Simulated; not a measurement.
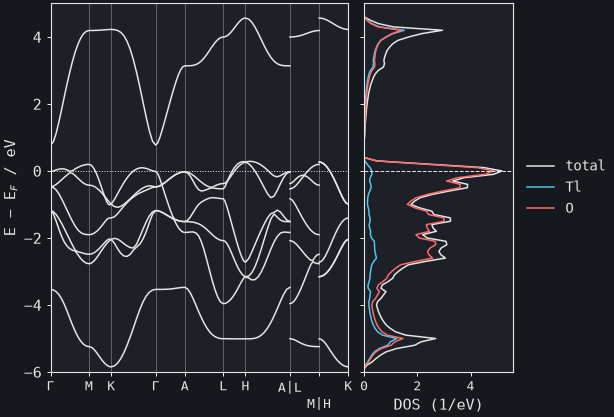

Band structure and density of states. Energies are counted from the Fermi level. The partial curves are projected on Löwdin-orthogonalised atomic shells.

**What lattice type does the k path imply?**

A hexagonal (primitive) lattice: the path Γ–M–K–Γ–A–L–H–A|L–M|H–K runs through the special points of its Brillouin zone.

This input was run:

```
crystal:
  lattice:
    - [3.5039772966, 0.0, 0.0]
    - [-1.7519886483, 3.0345333531, 0.0]
    - [0.0, 0.0, 4.0044936646]
  atoms:
    - { symbol: Tl, position: [0.0, 0.0, 0.0] }
    - { symbol: O, position: [0.3333333333, 0.6666666667, 0.2628545725] }
    - { symbol: O, position: [0.6666666667, 0.3333333333, 0.7371454275] }
basis:
  ecutwfc: 420
kpoints:
  mp_grid: { grid: [15, 15, 12] }
  band_path:
    path:
      - [[0.0, 0.0, 0.0], [0.5, 0.0, 0.0], [0.33333333, 0.33333333, 0.0], [0.0, 0.0, 0.0], [0.0, 0.0, 0.5], [0.5, 0.0, 0.5], [0.33333333, 0.33333333, 0.5], [0.0, 0.0, 0.5]]
      - [[0.5, 0.0, 0.5], [0.5, 0.0, 0.0]]
      - [[0.33333333, 0.33333333, 0.5], [0.33333333, 0.33333333, 0.0]]
    npoints: 14
hamiltonian:
  xc: pbe
scf:
  occupations: { method: gaussian, width: 0.1 }
  n_extra_bands: 7
output:
  forces: true
  stress: true
  eigenvalues: true
  populations: true
  dos: { projected: true, de: 0.02, nscf_kmesh: { grid: [18, 18, 15] } }
  bader: true
  write_density: true
  write_potential: true
  elf: true
  volumetric_format: npy
```

Launched with:
```bash
dft run input.yaml --threads 1 --pin off --max-ram 2048MiB --backend cpu --events-out ev --progress --plain --runs-dir out
```

**Does this material conduct, going by its bands?**

A metal: 2 bands cross the Fermi level along this path.

**Where is the tallest peak in the window, and which states make it?**

The tallest peak in the window is at 0.0 eV; by projected weight it is O almost alone.

**Which levels at H lie nearest to the Fermi level?**

At H the nearest levels lie 2.72 eV below and 0.27 eV above the Fermi level.

The structure is an invented one, so it need not be a known or stable phase. The electron count is odd and the run has no spin polarisation, so a magnetic state may lie lower. Spin-orbit coupling is left out, which matters for Tl.

Time and hardware: the PBE single point behind this (3 atoms in its input) took 58 s of wall time on one thread of Intel Xeon Platinum 8375C (Ice Lake), with a peak memory of 0.75 GiB. The host was shared, and the program was a development build.
